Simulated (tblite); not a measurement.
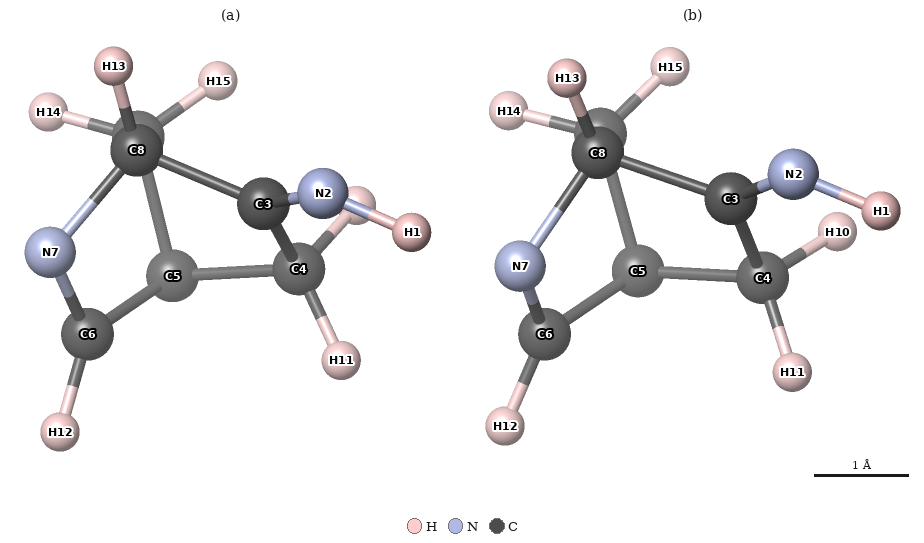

The structure of C₆H₇N₂ (multiplicity 2) before (left) and after (right) a relaxation, at one scale.

A ball-and-stick model, seen at a tilt.

Computed with tblite, GFN2-xTB geometry optimisation, gas phase. 

**Summarise the run.**

The energy falls by 72.6 kJ/mol in 43 geometry steps. The atom that moves furthest after the best rigid fit is an H atom (0.36 Å). Largest moves by element: H 0.36 Å, N 0.24 Å, C 0.11 Å. Among the contacts that change: C–C 1.486 → 1.541 Å, C–N 1.432 → 1.473 Å, C–H 1.128 → 1.091 Å, C–C 1.540 → 1.508 Å. Bond angles that change, for instance: C–C–H 102.9° → 112.4°, C–C–C 94.8° → 102.3°, C–C–H 107.5° → 114.2°. Cost: 0.2 s on 1 thread of Arm Neoverse V2, with other jobs on the host.
